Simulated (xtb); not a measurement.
**C2H5BClF (SMILES CB(Cl)CF): a chain of runs**

Aim: an optimisation with harmonic vibrations (singlet C2H5BClF, GFN2-xTB), then an optimisation with harmonic vibrations (singlet C2H4BClF−, GFN2-xTB), then an optimisation with harmonic vibrations (singlet C2H4BClF−, GFN2-xTB) of C2H5BClF and its partners. 

The results are computed with xtb 6.7.1 later snapshot.

### 1 The molecule

C2H5BClF: 10 atoms, total charge 0, spin state singlet. SMILES: `CB(Cl)CF`. Geometry: relaxed at GFN2-xTB. This is one conformer, not always the lowest. The run starts from this shape.

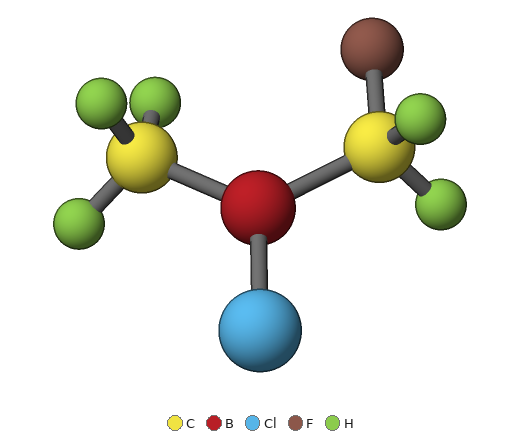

Viewed from a chosen angle; carbon yellow, boron red, chlorine blue, fluorine brown, hydrogen green.

### 2 An optimisation with harmonic vibrations at GFN2-xTB (ALPB dmso) (run 1)

File mol.xyz:

```xyz
10
start
C     -0.94668    -0.32038     0.98762
B      0.46899    -0.09864     0.34182
Cl     1.89749    -0.29499     1.25241
C      0.65025     0.34603    -1.17819
F     -0.54349     0.46566    -1.86769
H     -1.26591     0.59508     1.48836
H     -1.70819    -0.54545     0.24535
H     -0.95377    -1.10064     1.74568
H      1.25699    -0.36801    -1.74981
H      1.14432     1.32134    -1.26555
```

The run is started by

```
$ xtb mol.xyz --gfn 2 --ohess --alpb dmso --parallel 1 | tee xtb.out
```

Standard output:

```text
* xtb version 6.7.1
[...]
      * Solvation model:               ALPB
        Solvent                        dmso
[...]
        Solvent mass                       7.8130E+01 g/mol
[...]
          :  # basis functions                  31          :
[...]
          :  # electrons                        30          :
[...]
          :  Hamiltonian                  GFN2-xTB          :
[...]
          :  net charge                          0          :
          :  unpaired electrons                  0          :
[...]
         ::                     SUMMARY                     ::
         :::::::::::::::::::::::::::::::::::::::::::::::::::::
         :: total energy             -17.376980580145 Eh    ::
         :: w/o Gsasa/hb/shift       -17.371001497474 Eh    ::
         :: gradient norm              0.000699475589 Eh/a0 ::
         :: HOMO-LUMO gap              4.266942917744 eV    ::
         ::.................................................::
         :: SCC energy               -17.497970230456 Eh    ::
         :: -> isotropic ES            0.045587363507 Eh    ::
         :: -> anisotropic ES         -0.000008566898 Eh    ::
         :: -> anisotropic XC         -0.001279268765 Eh    ::
         :: -> dispersion             -0.004742777680 Eh    ::
         :: -> Gsolv                  -0.008638506134 Eh    ::
         ::    -> Gelec               -0.002659423462 Eh    ::
         ::    -> Gsasa               -0.011992733476 Eh    ::
         ::    -> Ghb                 -0.001181043245 Eh    ::
         ::    -> Gshift               0.007194694049 Eh    ::
[...]
          | TOTAL ENERGY              -17.376980582976 Eh   |
          | TOTAL ENTHALPY            -17.299933557346 Eh   |
          | TOTAL FREE ENERGY         -17.339143331077 Eh   |
          | GRADIENT NORM               0.000699781981 Eh/α |
[...]
```

Standard error:

```text
normal termination of xtb
```

It also wrote xtbopt.xyz:

```text
10
 energy: -17.376980580145 gnorm: 0.000699475589 xtb: 6.7.1
C           -0.94770796928118       -0.32298585568641        0.98928015548042
B            0.46457059196218       -0.10446207259748        0.34109940722071
Cl           1.90308797854804       -0.30095962410660        1.24994149471873
C            0.65394789588903        0.34777596178761       -1.17660285880738
F           -0.54341096392850        0.47080416053790       -1.87737967801923
H           -1.26685512526855        0.59851979205748        1.47898445956920
H           -1.70939875837637       -0.55561649319085        0.24933795842933
H           -0.95444864798430       -1.09289135858477        1.75681481083722
H            1.25677987745532       -0.36534010272770       -1.75066493379833
H            1.14343512098434        1.32515559251082       -1.26081081563067
```

Wall time 0.38 s (1 thread of Arm Neoverse N1, shared host).

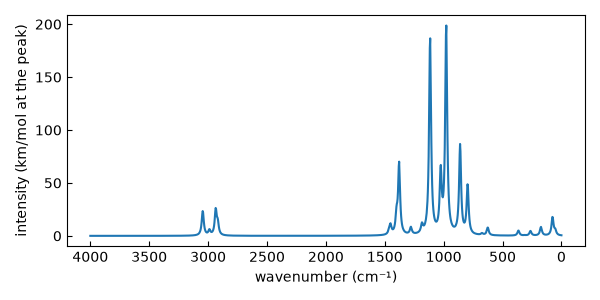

Harmonic infrared spectrum, unscaled, lines broadened by 10 cm⁻¹.

### 3 C2H4BClF−: an optimisation with harmonic vibrations at GFN2-xTB (ALPB dmso) (run 2)

File geom.xyz:

```xyz
9
start
C     -0.94668000    -0.32038000     0.98762000
B      0.46899000    -0.09864000     0.34182000
Cl     1.89749000    -0.29499000     1.25241000
C      0.65025000     0.34603000    -1.17819000
F     -0.54349000     0.46566000    -1.86769000
H     -1.26591000     0.59508000     1.48836000
H     -1.70819000    -0.54545000     0.24535000
H     -0.95377000    -1.10064000     1.74568000
H      1.25699000    -0.36801000    -1.74981000
```

The run is started by

```
$ xtb geom.xyz --chrg -1 -u 0 --ohess --gfn2 --alpb dmso | tee geom.out
```

Standard output:

```text
* xtb version 6.7.1
[...]
      * Solvation model:               ALPB
        Solvent                        dmso
[...]
        Solvent mass                       7.8130E+01 g/mol
[...]
          :  # basis functions                  30          :
[...]
          :  # electrons                        30          :
[...]
          :  Hamiltonian                  GFN2-xTB          :
[...]
          :  net charge                         -1          :
          :  unpaired electrons                  0          :
[...]
         ::                     SUMMARY                     ::
         :::::::::::::::::::::::::::::::::::::::::::::::::::::
         :: total energy             -17.136471456131 Eh    ::
         :: w/o Gsasa/hb/shift       -17.131234402394 Eh    ::
         :: gradient norm              0.000467840237 Eh/a0 ::
         :: HOMO-LUMO gap              5.187741647740 eV    ::
         ::.................................................::
         :: SCC energy               -17.256408875261 Eh    ::
         :: -> isotropic ES            0.160496175279 Eh    ::
         :: -> anisotropic ES          0.001121394581 Eh    ::
         :: -> anisotropic XC         -0.006332673376 Eh    ::
         :: -> dispersion             -0.005207925124 Eh    ::
         :: -> Gsolv                  -0.078892136039 Eh    ::
         ::    -> Gelec               -0.073655082302 Eh    ::
         ::    -> Gsasa               -0.012221317312 Eh    ::
         ::    -> Ghb                 -0.000210430474 Eh    ::
         ::    -> Gshift               0.007194694049 Eh    ::
[...]
          | TOTAL ENERGY              -17.136471455585 Eh   |
          | TOTAL ENTHALPY            -17.071447555436 Eh   |
          | TOTAL FREE ENERGY         -17.109600180564 Eh   |
          | GRADIENT NORM               0.000467708405 Eh/α |
[...]
```

Standard error:

```text
normal termination of xtb
```

It also wrote vibspectrum:

```text
$vibrational spectrum
#  mode     symmetry     wave number   IR intensity    selection rules
#                         cm**(-1)      (km*mol⁻¹)        IR
     1                      -0.00         0.00000          -
     2                      -0.00         0.00000          -
     3                      -0.00         0.00000          -
     4                      -0.00         0.00000          -
     5                       0.00         0.00000          -
     6                       0.00         0.00000          -
     7        a             94.97         0.01225         YES
     8        a            154.70         3.40884         YES
     9        a            232.96         4.71397         YES
    10        a            234.99         2.76414         YES
    11        a            335.97         2.45268         YES
    12        a            344.53         0.31600         YES
    13        a            578.04        36.82943         YES
    14        a            661.16        10.46100         YES
    15        a            798.15        83.39731         YES
    16        a            890.58        22.17900         YES
    17        a            912.55       219.26503         YES
    18        a            949.73        39.19341         YES
    19        a           1242.60        55.32239         YES
    20        a           1381.43         0.17398         YES
    21        a           1512.20         1.95576         YES
    22        a           1513.97         1.66447         YES
    23        a           1570.15        51.37269         YES
    24        a           2938.24       317.16806         YES
    25        a           2947.07       118.81564         YES
    26        a           2966.92       134.07528         YES
    27        a           2994.68        55.19260         YES
$end
```

It also wrote xtbopt.xyz:

```text
9
 energy: -17.136471456131 gnorm: 0.000467840237 xtb: 6.7.1
C           -0.99387480204991       -0.26797221275237        1.05173310385872
B            0.37465010660048       -0.14916021537841        0.22722324358121
Cl           1.90589435576358       -0.24515085772715        1.23244542636273
C            0.57628848482170        0.01884455640551       -1.17185098974458
F           -0.49989588026451        0.11361811189453       -2.10485229308823
H           -1.10480733386083        0.53929051404851        1.77902347559437
H           -1.85099024787362       -0.22548715026250        0.37969211827166
H           -1.05596656102506       -1.20520047896104        1.60861501421059
H            1.50437937701323        0.09988593317688       -1.73647279845244
```

It took 0.42 s on 1 thread of Arm Neoverse N1, shared host.

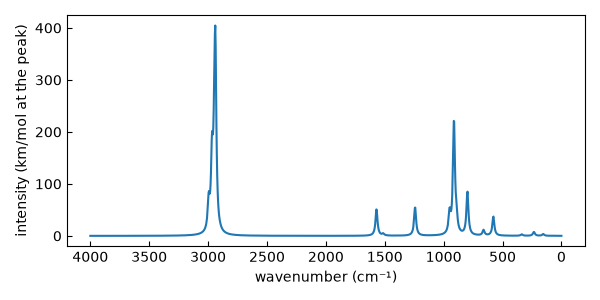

Harmonic infrared spectrum, unscaled, lines broadened by 10 cm⁻¹.

### 4 C2H4BClF−: an optimisation with harmonic vibrations at GFN2-xTB (ALPB dmso) (run 3)

File .CHRG:

```
-1
```

File .UHF:

```
0
```

File start.xyz:

```xyz
9

C     -0.946680    -0.320380     0.987620
B      0.468990    -0.098640     0.341820
Cl     1.897490    -0.294990     1.252410
C      0.650250     0.346030    -1.178190
F     -0.543490     0.465660    -1.867690
H     -1.265910     0.595080     1.488360
H     -0.953770    -1.100640     1.745680
H      1.256990    -0.368010    -1.749810
H      1.144320     1.321340    -1.265550
```

The run is started by

```
$ xtb start.xyz --ohess --gfn 2 --alpb dmso | tee out.txt
```

Standard output:

```text
* xtb version 6.7.1
[...]
      * Solvation model:               ALPB
        Solvent                        dmso
[...]
        Solvent mass                       7.8130E+01 g/mol
[...]
          :  # basis functions                  30          :
[...]
          :  # electrons                        30          :
[...]
          :  Hamiltonian                  GFN2-xTB          :
[...]
          :  net charge                         -1          :
          :  unpaired electrons                  0          :
[...]
         ::                     SUMMARY                     ::
         :::::::::::::::::::::::::::::::::::::::::::::::::::::
         :: total energy             -17.127329581838 Eh    ::
         :: w/o Gsasa/hb/shift       -17.121756178127 Eh    ::
         :: gradient norm              0.000767008543 Eh/a0 ::
         :: HOMO-LUMO gap              5.243769586287 eV    ::
         ::.................................................::
         :: SCC energy               -17.246886724899 Eh    ::
         :: -> isotropic ES            0.158020981967 Eh    ::
         :: -> anisotropic ES          0.003200948579 Eh    ::
         :: -> anisotropic XC         -0.007212888848 Eh    ::
         :: -> dispersion             -0.005381237821 Eh    ::
         :: -> Gsolv                  -0.077877896999 Eh    ::
         ::    -> Gelec               -0.072304493289 Eh    ::
         ::    -> Gsasa               -0.012291434178 Eh    ::
         ::    -> Ghb                 -0.000476663581 Eh    ::
         ::    -> Gshift               0.007194694049 Eh    ::
[...]
          | TOTAL ENERGY              -17.127329581355 Eh   |
          | TOTAL ENTHALPY            -17.062739779525 Eh   |
          | TOTAL FREE ENERGY         -17.100503923496 Eh   |
          | GRADIENT NORM               0.000766627059 Eh/α |
[...]
```

Standard error:

```text
normal termination of xtb
```

It also wrote xtbopt.xyz:

```text
9
 energy: -17.127329581838 gnorm: 0.000767008543 xtb: 6.7.1
C           -0.74974384863140       -0.23989156112927        1.16187884670798
B            0.43729259367425       -0.12133571693650        0.39251271186062
Cl           2.08682798397979       -0.56476979200028        1.09182031843545
C            0.64243147078551        0.39367075489467       -1.12408614313534
F           -0.55535124168679        0.69156491652483       -1.79487942795528
H           -1.73217680125075        0.02123373834467        0.77747858767926
H           -0.79611401278262       -0.60251357460393        2.18588655457392
H            1.14270314042504       -0.35212946170270       -1.75722838285211
H            1.23232271498398        1.31961132432617       -1.17873998001034
```

Run time: 0.45 s. Hardware: 1 thread of Arm Neoverse N1, shared host.

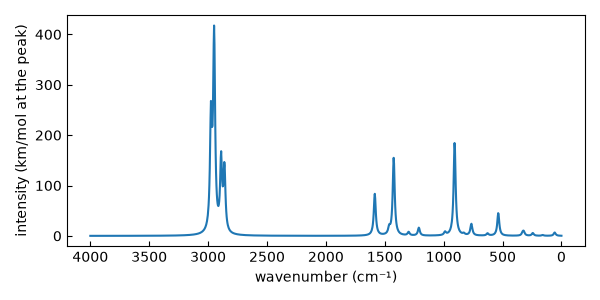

Harmonic infrared spectrum, unscaled, lines broadened by 10 cm⁻¹.

### 5 What came out

| quantity | value |
| --- | --- |
| run 1, GFN2-xTB: total energy at the end | -17.37698 Eh |
| run 1, GFN2-xTB: dipole moment | 0.88 D |
| run 1, GFN2-xTB: HOMO energy | -11.18 eV |
| run 1, GFN2-xTB: LUMO energy | -6.92 eV |
| run 1, GFN2-xTB: HOMO–LUMO gap | 4.27 eV |
| run 1, GFN2-xTB: dispersion energy | -12.45 kJ/mol |
| run 1, GFN2-xTB: solvent term in the energy | -22.7 kJ/mol |
| run 1, GFN2-xTB: mean polarisability (D4 model) | 51.8 bohr³ |
| run 1, GFN2-xTB: lowest harmonic wavenumber | 52 cm⁻¹ |
| run 1, GFN2-xTB: highest harmonic wavenumber | 3049 cm⁻¹ |
| run 1, GFN2-xTB: zero-point energy | 181.9 kJ/mol |
| C2H4BClF−, run 2: total energy at the end | -17.13647 Eh |
| C2H4BClF−, run 2: HOMO energy | -7.70 eV |
| C2H4BClF−, run 2: LUMO energy | -2.51 eV |
| C2H4BClF−, run 2: HOMO–LUMO gap | 5.19 eV |
| C2H4BClF−, run 2: dispersion energy | -13.67 kJ/mol |
| C2H4BClF−, run 2: solvent term in the energy | -207.1 kJ/mol |
| C2H4BClF−, run 2: mean polarisability (D4 model) | 55.8 bohr³ |
| C2H4BClF−, run 2: lowest harmonic wavenumber | 95 cm⁻¹ |
| C2H4BClF−, run 2: highest harmonic wavenumber | 2995 cm⁻¹ |
| C2H4BClF−, run 2: zero-point energy | 151.1 kJ/mol |
| C2H4BClF−, run 3: total energy at the end | -17.12733 Eh |
| C2H4BClF−, run 3: HOMO energy | -7.65 eV |
| C2H4BClF−, run 3: LUMO energy | -2.41 eV |
| C2H4BClF−, run 3: HOMO–LUMO gap | 5.24 eV |
| C2H4BClF−, run 3: dispersion energy | -14.13 kJ/mol |

All 24 modes (run 1, GFN2-xTB) are real, so the shape is a minimum at this level. All 21 modes (C2H4BClF−, run 2) are real, so the shape is a minimum at this level. All 21 modes (C2H4BClF−, run 3) are real, so the shape is a minimum at this level. Mulliken charges (C2H4BClF−, run 3) run from -0.52 on Cl3 to +0.23 on B2.
